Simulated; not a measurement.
# Al2C: a trial structure relaxed, part 4 of 4

Aim: relax Al2C from this start, Fe2P type (P-62m, No. 189), and see where it ends.

DFT PBE, scalar-relativistic, plane waves, PAW. Earlier steps stand in the parts before.

**5. The relaxation**

Contents of input.yaml:

```yaml
crystal:
  lattice:
    - [5.456695931, 0.0, 0.0]
    - [-2.7283479655, 4.725637297, 0.0]
    - [0.0, 0.0, 4.7638351933]
  atoms:
    - { symbol: Al, position: [0.2903288828, 0.0, 0.0] }
    - { symbol: Al, position: [0.7096711172, 0.7096711172, 0.0] }
    - { symbol: Al, position: [0.0, 0.2903288828, 0.0] }
    - { symbol: Al, position: [0.6263951197, 0.0, 0.5] }
    - { symbol: Al, position: [0.3736048803, 0.3736048803, 0.5] }
    - { symbol: Al, position: [0.0, 0.6263951197, 0.5] }
    - { symbol: C, position: [0.3333333333, 0.6666666667, 0.0] }
    - { symbol: C, position: [0.6666666667, 0.3333333333, 0.0] }
    - { symbol: C, position: [0.0, 0.0, 0.5] }
basis:
  ecutwfc: 420
kpoints:
  mp_grid: { grid: [12, 12, 8] }
hamiltonian:
  xc: pbe
scf:
  occupations: { method: gaussian, width: 0.1 }
output:
  forces: true
  stress: true
  eigenvalues: true
relax:
  adjacent_minimum: "off"
  f_tol: 0.01
  max_steps: 80
  cell: { stress_tol: 0.05 }
```

The run is started by

```console
$ dft run input.yaml --threads 1 --pin off --max-ram 2560MiB --backend cpu --events-out ev --progress --plain --runs-dir out
```

Log:

```text
Warning: RAYON_NUM_THREADS=1 ignored (pool sized by the plan → 1); use --threads N
Engine: dft, aarch64-unknown-linux-gnu
Pseudopotentials: kind: paw
Pseudopotential: Al, paw, valence charge 3, recommended cutoff 420 eV (normal), Al.paw
Pseudopotential: C, paw, valence charge 4, recommended cutoff 420 eV (normal), C.paw
Functional definition: PBE
  parameter kappa = 0.804
  parameter beta = 0.06672455060314922
  exchange = pbe_x(kappa = kappa, mu = beta*pi^2/3)
  correlation = pbe_c(beta = beta)
Crystal: 9 atoms, lattice volume = 122.842 Å³
Basis set: ecut = 420 eV, 2385 PW (Γ), exchange–correlation on 80×80×64 points (8 copies of the dense FFT grid, shifted against one another)
Bands: 24, of which v1, the nominal top of the filled ones, is band 15 counted from 1 (14 counted from 0)
Symmetry: 12 space group operations
Space group: P-62m (ITA 189), of the structure as read, at distance tolerance 5.0e-5 Å
k-points: 95 of 1152 (time reversal used)
Non-local potential: Al, projectors of the file, l = 0: 2, l = 1: 2, l = 2: 1
Non-local potential: C, projectors of the file, l = 0: 2, l = 1: 2, l = 2: 1
PAW form: soft (Blöchl's): semilocal exchange-correlation on the pseudo side does not see the compensation charge
PAW one-centre angular grid: Al, 110 points (default); XC on 64 Gauss nodes
PAW one-centre angular grid: C, 110 points (default); XC on 64 Gauss nodes
Initial density: superposition of atomic densities (neutral atoms: chi_scale 0, normalization atom), corrected by the library's trained network
Initial wavefunctions: pseudopotential atomic-orbital guess
Functional: x = pbe(κ = 0.804, μ = 0.2195149727645171), c = pbe(β = 0.06672455060314922)
SCF iter   1: F=—  HF=-3971.621434 eV  |F-HF|=—  |Δ(HF+E_count)|=         —  Δρ=6.58e-3  dr2=9.82e-2  ethr=1.77e-3  ⟨swp⟩=6.3  Hψ=12194  notcnv=0  defer=2
preconditioner: auto → Kerker (q_TF=auto, 2.157 Å⁻¹)  [metal: Δε(μ)=0.001 eV  Ē_g=7.946 eV  σ=0.100 eV  W_gap=0.01  n_scr=20 (ndim 8)  ℏωp=18.4 eV  f_vac=0.000  D(μ)=3.78/eV (n_scr^D=26)]
SCF iter   2: F=—  HF=-3971.606892 eV  |F-HF|=—  |Δ(HF+E_count)|=   1.45e-2  Δρ=3.51e-3  dr2=3.21e-2  ethr=3.27e-4  ⟨swp⟩=1.0  Hψ=3040  notcnv=0  defer=4
SCF iter   3: F=—  HF=-3971.599617 eV  |F-HF|=—  |Δ(HF+E_count)|=   7.27e-3  Δρ=4.71e-4  dr2=6.58e-4  ethr=1.07e-4  ⟨swp⟩=2.6  Hψ=3197  notcnv=0  defer=4
SCF iter   4: F=—  HF=-3971.599448 eV  |F-HF|=—  |Δ(HF+E_count)|=   1.69e-4  Δρ=9.73e-5  dr2=1.50e-5  ethr=2.19e-6  ⟨swp⟩=2.7  Hψ=3351  notcnv=0  defer=4
SCF iter   5: F=—  HF=-3971.599637 eV  |F-HF|=—  |Δ(HF+E_count)|=   1.89e-4  Δρ=1.97e-5  dr2=1.19e-6  ethr=4.99e-8  ⟨swp⟩=2.3  Hψ=3479  notcnv=0  defer=4
SCF iter   6: F=-3971.599637 eV  HF=-3971.599637 eV  |F-HF|=1.24e-8  |Δ(HF+E_count)|=   2.86e-7  Δρ=4.09e-6  dr2=2.81e-8  ethr=3.33e-10  ⟨swp⟩=8.7  Hψ=10618  notcnv=0
SCF 1 converged in 6 iterations: F = -3971.599637 eV  dr2 = 2.81e-8
relax step   1: F+E_penalty+E_count = -3971.59963710 eV  Δ(F+E_penalty+E_count) = +0.000e0 eV  max|allowed force component| = 1.391e-1 eV/Å  Δτ_max = 0.0000 Å  P = +0.056 GPa  Ω = 122.842 Å³  (6 SCF iters, dr2 threshold 1.00e-7 eV, accepted)
Crystal: 9 atoms, lattice volume = 122.311 Å³
Initial density: handed on by an earlier stage of this run
Initial wavefunctions: those handed on with the density
iter 1 solved again at ethr=1.70e-5 eV; its pass at ethr=3.10e-3 eV (dr2=5.10e-3 eV) is discarded
SCF iter   1: F=—  HF=-3971.609733 eV  |F-HF|=—  |Δ(HF+E_count)|=         —  Δρ=1.50e-3  dr2=5.15e-3  ethr=1.70e-5  ⟨swp⟩=1.3  Hψ=13199  notcnv=0
preconditioner: auto → Kerker (q_TF=auto, 2.159 Å⁻¹)  [metal: Δε(μ)=0.005 eV  Ē_g=7.998 eV  σ=0.100 eV  W_gap=0.03  n_scr=20 (ndim 8)  ℏωp=18.4 eV  f_vac=0.000  D(μ)=3.58/eV (n_scr^D=26)]
SCF iter   2: F=—  HF=-3971.609039 eV  |F-HF|=—  |Δ(HF+E_count)|=   6.93e-4  Δρ=8.08e-4  dr2=1.52e-3  ethr=1.70e-5  ⟨swp⟩=1.0  Hψ=2280  notcnv=0
SCF iter   3: F=—  HF=-3971.608732 eV  |F-HF|=—  |Δ(HF+E_count)|=   3.07e-4  Δρ=1.09e-4  dr2=1.92e-5  ethr=5.06e-6  ⟨swp⟩=1.8  Hψ=2730  notcnv=0
SCF iter   4: F=—  HF=-3971.608920 eV  |F-HF|=—  |Δ(HF+E_count)|=   1.88e-4  Δρ=1.40e-5  dr2=3.89e-7  ethr=3.00e-9  ⟨swp⟩=3.7  Hψ=10961  notcnv=0
iter 5 did not close the SCF: its close was put off for the readings that it lacked (scf_convergence_deferred on its scf_iter line)
SCF iter   5: F=-3971.608920 eV  HF=-3971.608920 eV  |F-HF|=1.67e-8  |Δ(HF+E_count)|=   6.63e-8  Δρ=2.62e-6  dr2=2.29e-8  ethr=1.30e-9  ⟨swp⟩=2.1  Hψ=3400  notcnv=0
SCF iter   6: F=-3971.608920 eV  HF=-3971.608920 eV  |F-HF|=3.89e-10  |Δ(HF+E_count)|=   5.94e-9  Δρ=5.10e-7  dr2=6.31e-10  ethr=7.64e-11  ⟨swp⟩=1.0  Hψ=6054  notcnv=0
SCF 2 converged in 6 iterations: F = -3971.608920 eV  dr2 = 6.31e-10
relax step   2: F+E_penalty+E_count = -3971.60891986 eV  Δ(F+E_penalty+E_count) = -9.283e-3 eV  max|allowed force component| = 8.018e-2 eV/Å  Δτ_max = 0.0110 Å  P = +0.188 GPa  Ω = 122.311 Å³  energy of the carried Pulay correction = +5.434e-4 eV  (6 SCF iters, dr2 threshold 9.00e-7 eV, accepted)
Crystal: 9 atoms, lattice volume = 121.721 Å³
Basis set: ecut = 420 eV, 2373 PW (Γ), exchange–correlation on 80×80×64 points (8 copies of the dense FFT grid, shifted against one another)
iter 1 solved again at ethr=2.54e-5 eV; its pass at ethr=3.10e-3 eV (dr2=7.63e-3 eV) is discarded
SCF iter   1: F=—  HF=-3971.613706 eV  |F-HF|=—  |Δ(HF+E_count)|=         —  Δρ=1.96e-3  dr2=7.43e-3  ethr=2.54e-5  ⟨swp⟩=1.1  Hψ=13440  notcnv=0
preconditioner: auto → Kerker (q_TF=auto, 2.160 Å⁻¹)  [metal: Δε(μ)=0.008 eV  Ē_g=8.018 eV  σ=0.100 eV  W_gap=0.05  n_scr=20 (ndim 8)  ℏωp=18.4 eV  f_vac=0.000  D(μ)=3.71/eV (n_scr^D=26)]
SCF iter   2: F=—  HF=-3971.612629 eV  |F-HF|=—  |Δ(HF+E_count)|=   1.08e-3  Δρ=9.72e-4  dr2=1.90e-3  ethr=2.48e-5  ⟨swp⟩=1.0  Hψ=2280  notcnv=0
SCF iter   3: F=—  HF=-3971.612250 eV  |F-HF|=—  |Δ(HF+E_count)|=   3.79e-4  Δρ=1.14e-4  dr2=2.09e-5  ethr=6.32e-6  ⟨swp⟩=2.2  Hψ=3054  notcnv=0
SCF iter   4: F=—  HF=-3971.612427 eV  |F-HF|=—  |Δ(HF+E_count)|=   1.77e-4  Δρ=1.55e-5  dr2=4.08e-7  ethr=1.75e-9  ⟨swp⟩=3.9  Hψ=10862  notcnv=0
iter 5 did not close the SCF: its close was put off for the readings that it lacked (scf_convergence_deferred on its scf_iter line)
SCF iter   5: F=-3971.612427 eV  HF=-3971.612427 eV  |F-HF|=1.49e-8  |Δ(HF+E_count)|=   9.85e-8  Δρ=2.98e-6  dr2=2.20e-8  ethr=1.36e-9  ⟨swp⟩=2.2  Hψ=3542  notcnv=0
SCF iter   6: F=-3971.612427 eV  HF=-3971.612427 eV  |F-HF|=2.59e-10  |Δ(HF+E_count)|=   5.56e-9  Δρ=5.20e-7  dr2=5.10e-10  ethr=7.32e-11  ⟨swp⟩=1.1  Hψ=6246  notcnv=0
SCF 3 converged in 6 iterations: F = -3971.612427 eV  dr2 = 5.10e-10
relax step   3: F+E_penalty+E_count = -3971.61242687 eV  Δ(F+E_penalty+E_count) = -3.507e-3 eV  max|allowed force component| = 5.461e-2 eV/Å  Δτ_max = 0.0108 Å  P = -0.020 GPa  Ω = 121.721 Å³  energy of the carried Pulay correction = +1.150e-3 eV  (6 SCF iters, dr2 threshold 5.24e-7 eV, accepted)
Crystal: 9 atoms, lattice volume = 121.683 Å³
iter 1 solved again at ethr=2.96e-6 eV; its pass at ethr=3.10e-3 eV (dr2=8.88e-4 eV) is discarded
SCF iter   1: F=—  HF=-3971.612861 eV  |F-HF|=—  |Δ(HF+E_count)|=         —  Δρ=6.05e-4  dr2=9.16e-4  ethr=2.96e-6  ⟨swp⟩=1.0  Hψ=11134  notcnv=0
preconditioner: auto → Kerker (q_TF=auto, 2.160 Å⁻¹)  [metal: Δε(μ)=0.006 eV  Ē_g=8.022 eV  σ=0.100 eV  W_gap=0.03  n_scr=20 (ndim 8)  ℏωp=18.4 eV  f_vac=0.000  D(μ)=3.71/eV (n_scr^D=26)]
SCF iter   2: F=—  HF=-3971.612745 eV  |F-HF|=—  |Δ(HF+E_count)|=   1.16e-4  Δρ=2.92e-4  dr2=2.39e-4  ethr=2.96e-6  ⟨swp⟩=1.0  Hψ=2280  notcnv=0
SCF iter   3: F=—  HF=-3971.612703 eV  |F-HF|=—  |Δ(HF+E_count)|=   4.19e-5  Δρ=2.98e-5  dr2=1.37e-6  ethr=7.95e-7  ⟨swp⟩=2.1  Hψ=2987  notcnv=0
SCF iter   4: F=—  HF=-3971.612888 eV  |F-HF|=—  |Δ(HF+E_count)|=   1.86e-4  Δρ=3.88e-6  dr2=4.12e-8  ethr=6.21e-10  ⟨swp⟩=3.0  Hψ=8619  notcnv=0
iter 5 did not close the SCF: its close was put off for the readings that it lacked (scf_convergence_deferred on its scf_iter line)
SCF iter   5: F=-3971.612888 eV  HF=-3971.612888 eV  |F-HF|=8.16e-10  |Δ(HF+E_count)|=   6.72e-9  Δρ=1.04e-6  dr2=1.84e-9  ethr=1.37e-10  ⟨swp⟩=2.1  Hψ=2815  notcnv=0
SCF iter   6: F=-3971.612888 eV  HF=-3971.612888 eV  |F-HF|=3.73e-11  |Δ(HF+E_count)|=  4.15e-10  Δρ=1.71e-7  dr2=6.61e-11  ethr=6.12e-12  ⟨swp⟩=1.0  Hψ=6461  notcnv=0
SCF 4 converged in 6 iterations: F = -3971.612888 eV  dr2 = 6.61e-11
relax step   4: F+E_penalty+E_count = -3971.61288832 eV  Δ(F+E_penalty+E_count) = -4.615e-4 eV  max|allowed force component| = 7.624e-3 eV/Å  Δτ_max = 0.0032 Å  P = +0.014 GPa  Ω = 121.683 Å³  energy of the carried Pulay correction = +1.189e-3 eV  (6 SCF iters, dr2 threshold 1.86e-7 eV, accepted)
Initial wavefunctions: pseudopotential atomic-orbital guess (no wavefunctions were taken with the density)
iter 1 solved again at ethr=4.93e-8 eV; its pass at ethr=3.10e-3 eV (dr2=1.48e-5 eV) is discarded
SCF iter   1: F=—  HF=-3971.612297 eV  |F-HF|=—  |Δ(HF+E_count)|=         —  Δρ=4.04e-5  dr2=2.08e-7  ethr=4.93e-8  ⟨swp⟩=3.0  Hψ=17823  notcnv=0
preconditioner: auto → Kerker (q_TF=auto, 2.160 Å⁻¹)  [metal: Δε(μ)=0.011 eV  Ē_g=8.025 eV  σ=0.100 eV  W_gap=0.06  n_scr=20 (ndim 8)  ℏωp=18.4 eV  f_vac=0.000  D(μ)=3.71/eV (n_scr^D=26)]
SCF iter   2: F=—  HF=-3971.612483 eV  |F-HF|=—  |Δ(HF+E_count)|=   1.86e-4  Δρ=2.14e-5  dr2=5.57e-8  ethr=6.92e-10  ⟨swp⟩=2.0  Hψ=3706  notcnv=0
SCF iter   3: F=—  HF=-3971.612484 eV  |F-HF|=—  |Δ(HF+E_count)|=   5.32e-7  Δρ=1.03e-6  dr2=4.80e-10  ethr=1.86e-10  ⟨swp⟩=2.0  Hψ=3702  notcnv=0
iter 4 did not close the SCF: its close was put off for the readings that it lacked (scf_convergence_deferred on its scf_iter line)
SCF iter   4: F=-3971.612484 eV  HF=-3971.612484 eV  |F-HF|=2.18e-11  |Δ(HF+E_count)|=  6.51e-10  Δρ=3.05e-7  dr2=6.03e-11  ethr=1.60e-12  ⟨swp⟩=2.3  Hψ=3705  notcnv=0
iter 5 did not close the SCF: its close was put off for the readings that it lacked (scf_convergence_deferred on its scf_iter line)
SCF iter   5: F=-3971.612484 eV  HF=-3971.612484 eV  |F-HF|=2.73e-12  |Δ(HF+E_count)|=  4.09e-11  Δρ=4.83e-8  dr2=4.14e-12  ethr=1.00e-12  ⟨swp⟩=1.0  Hψ=2280  notcnv=0
SCF iter   6: F=-3971.612484 eV  HF=-3971.612484 eV  |F-HF|=9.09e-13  |Δ(HF+E_count)|=  4.55e-13  Δρ=8.90e-9  dr2=1.52e-13  ethr=1.00e-12  ⟨swp⟩=2.0  Hψ=6198  notcnv=0
SCF 5 converged in 6 iterations: F = -3971.612484 eV  dr2 = 1.52e-13
relax step   5: F+E_penalty+E_count = -3971.61248370 eV  Δ(F+E_penalty+E_count) = +4.046e-4 eV  max|allowed force component| = 7.587e-3 eV/Å  Δτ_max = 0.0000 Å  P = +0.005 GPa  Ω = 121.683 Å³  stress off target by 4.54e-2 GPa  SCF on the basis re-selected at this cell (its energy is not comparable with the rows above)  (6 SCF iters)
basis re-selected at this cell: Δ(F+E_penalty+E_count) = +4.046e-4 eV, ΔP = -0.009 GPa vs the last step (what re-selecting the basis moved, of the pressure what is left beyond the Pulay correction that the steps carried, after the strain that the cell walked since its last selection, with what the two solves' SCF thresholds leave and, on support functions, any second-order correction that the steps lacked; it is no measure of the basis error at this ecutwfc). This SCF's stress stands 4.54e-2 GPa from its target on what of the cell is left free (relax.cell.stress_tol is 5.00e-2 GPa) and its largest allowed force component is 7.59e-3 eV/Å (relax.f_tol is 1.00e-2 eV/Å): within both
SCF converged after 6 iterations
Free energy (F): -3971.612484 eV
Harris-Foulkes:  -3971.612484 eV  (|F-HF|=9.09e-13)
Internal energy: -3971.593939 eV  (E = F + TS)
E sigma→0 (E₀):  -3971.603211 eV
Entropy (-TS):   -0.018545 eV (-2.061 meV/atom)
Fermi energy:    8.106703 eV
--- Per-component energies (eV) ---
  E_band       = 78.591168
  E_kinetic    = 392.176455
  E_local      = -306.759601  (includes V_loc(G=0)·N_el)
  E_nonlocal   = 145.017308
  E_hartree    = 118.192453
  E_xc         = -380.367787
  E_vxc        = -349.382759  (∫ρ·V_xc dr)
  E_paw        = -3099.400469  (= ΣΔE_a)
  E_vpaw       = -38.845142  (= ΣTr[D̂ρ^β])
  E_aug_tail   = 0.000003  (compensation charges beyond the density's cutoff)
  E_ewald      = -840.452301
  E_smearing   = -0.018545  (= −TS)
  E_closure    = 0.000000  (closes the sum)
  Σ components = -3971.612484   (vs F -3971.612484, Δ=0.00e0)
--- Forces (eV/Å), atoms counted from 1 ---
  atom   1  Al    -0.00645903    -0.00000000    -0.00000000
  atom   2  Al     0.00322952     0.00559369     0.00000000
  atom   3  Al     0.00322952    -0.00559369     0.00000000
  atom   4  Al    -0.00758688    -0.00000000     0.00000000
  atom   5  Al     0.00379344     0.00657043     0.00000000
  atom   6  Al     0.00379344    -0.00657043     0.00000000
  atom   7  C     -0.00000000    -0.00000000     0.00000000
  atom   8  C     -0.00000000     0.00000000     0.00000000
  atom   9  C      0.00000000     0.00000000    -0.00000000
  max |Σ_I F_I| component: 9.31e-17 eV/Å
--- Stress (GPa, compression-positive) ---
        0.030122      -0.000000       0.000000
       -0.000000       0.030122       0.000000
        0.000000       0.000000      -0.045421
  P = ⅓ Tr σ = 0.0049 GPa (0.049 kbar)
--- Band table (eV; the first three rows and the last of 95) ---
  k-point 0: bands = ["-5.3527", "-2.8085", "-2.2187", "1.9271", "1.9271", "1.9872", "1.9872", "2.3950", "3.6295", "4.7050", "5.6491", "5.6491", "6.0688", "6.3273", "7.5476", "8.2764", "8.2764", "9.7341", "9.7341", "9.8767", "9.8767", "10.9234", "10.9234", "13.8498"]
  k-point 1: bands = ["-5.2784", "-2.8879", "-2.1997", "1.8733", "1.9891", "1.9891", "2.0726", "2.0726", "3.8822", "4.6738", "5.4067", "5.4067", "5.7322", "6.8070", "7.5964", "7.5964", "8.3181", "9.6406", "9.6406", "10.6865", "10.6865", "11.2220", "11.2220", "13.5702"]
  k-point 2: bands = ["-5.0652", "-3.1314", "-2.1525", "1.3573", "2.1543", "2.1543", "2.3250", "2.3250", "3.0723", "4.8195", "4.8195", "4.9888", "6.0800", "6.6504", "6.6504", "8.0145", "9.5559", "9.5658", "9.5658", "11.6190", "11.6190", "11.9937", "11.9937", "12.7740"]
  k-point 94: bands = ["-3.4503", "-3.4503", "-3.3611", "-0.2033", "0.5849", "0.5849", "3.4508", "3.4508", "4.1040", "4.8754", "4.8754", "5.8485", "6.0905", "9.0756", "9.0756", "9.5361", "9.7062", "9.7062", "10.2636", "10.2636", "11.3753", "11.4350", "11.4350", "13.0904"]
--- Relaxed structure (4 steps of the walk, 4 accepted, 1 SCFs on fresh bases) ---
  F+E_penalty+E_count = -3971.61248370 eV   max|allowed force component| = 7.587e-3 eV/Å   (the final SCF, on the basis selected at the relaxed cell)
  cell:  # Å, volume = 121.6832 Å³
    - [5.486612261810497, -5.535633210153994e-19, 1.4865998139775508e-18]
    - [-2.7433061309052484, 4.751545599443087, -7.432999069887756e-19]
    - [1.2978396820549158e-18, -2.4224095516001666e-34, 4.667578067207622]
  atoms:
    - { symbol: Al, position: [0.29246027411457853, 7.647661076153503e-20, -4.5174691607499004e-20] }
    - { symbol: Al, position: [0.7075397258854215, 0.7075397258854215, 2.2587345803749144e-20] }
    - { symbol: Al, position: [2.7755575615628914e-17, 0.2924602741145786, 2.258734580374924e-20] }
    - { symbol: Al, position: [0.6251766632107245, 7.647661076153437e-20, 0.5] }
    - { symbol: Al, position: [0.37482333678927543, 0.3748233367892754, 0.5] }
    - { symbol: Al, position: [5.539287791248437e-17, 0.6251766632107246, 0.5] }
    - { symbol: C, position: [0.33333333333333337, 0.6666666666666669, -4.267886987388734e-34] }
    - { symbol: C, position: [0.6666666666666667, 0.33333333333333337, -5.055566104016494e-34] }
    - { symbol: C, position: [9.563823473361618e-20, 7.647661076153413e-20, 0.5] }
```

It took 4.2 min on 1 thread of Arm Neoverse N1, shared host; peak memory 0.5 GiB.

The steps of the relaxation:

```
step  E - E(step 1) (eV/cell)  largest force component (eV/Å)  pressure (GPa)  volume (Å³)
   1                   0.0000                          0.1391            0.06       122.84
   2                  -0.0093                          0.0802            0.19       122.31
   3                  -0.0128                          0.0546           -0.02       121.72
   4                  -0.0133                          0.0076            0.01       121.68
   5                  -0.0128                          0.0076            0.00       121.68
```

Step 1 is the start. Step 5 repeats the geometry before it on a plane-wave basis chosen anew for that cell, so its energy need not be comparable with the rows above.

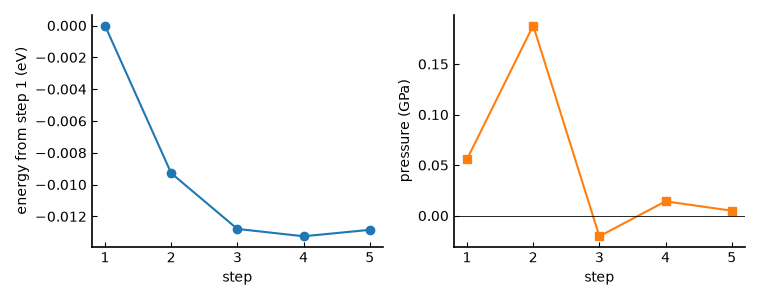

Energy and pressure along the relaxation.

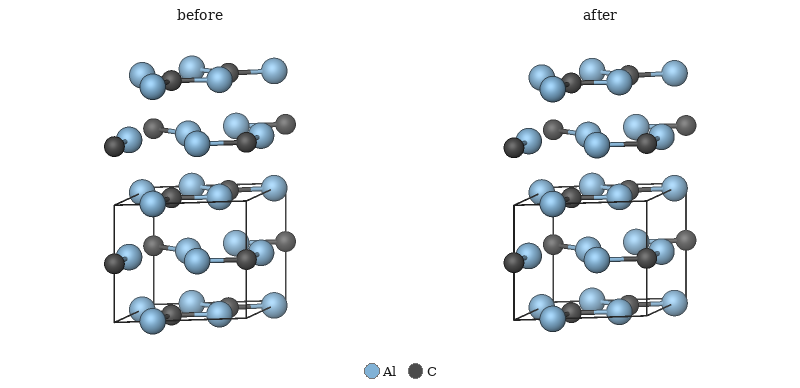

The structure before (left) and after (right) the relaxation, drawn at the same scale.

|  | before | after | change |
| --- | --- | --- | --- |
| a (Å) | 5.457 | 5.487 | +0.5 % |
| b (Å) | 5.457 | 5.487 | +0.5 % |
| c (Å) | 4.764 | 4.668 | -2.0 % |
| volume (Å³/atom) | 13.65 | 13.52 | -0.9 % |
| shortest distance (Å) | 1.947 | 1.951 | +0.2 % |
| space group (0.01 Å) | P-62m | P-62m | same |

The run keeps the 12 symmetry operations of the start, so it could not have lowered the symmetry.

**6. Results**

The summary covers parts 1 to 4. Changes of volume or cell count from the first structure of part 1.

Formation energies count from the elements, computed with the same settings in runs not shown here.

```
                          quantity                                                                       value
                              cell  a = 5.487 Å, b = 5.487 Å, c = 4.668 Å, α = 90.00°, β = 90.00°, γ = 120.00°
                       space group                                                             P-62m (No. 189)
                            volume                                                               13.52 Å³/atom
                   gap on the mesh                                                                none (metal)
formation energy from the elements                                                              +0.695 eV/atom
```

**Reading.** The space group stayed P-62m, and from the first guess the volume went from 10.84 to 13.52 Å³/atom. The formation energy of +0.69 eV/atom is positive, so the elements lie lower than this structure; another structure of the compound can lie lower.
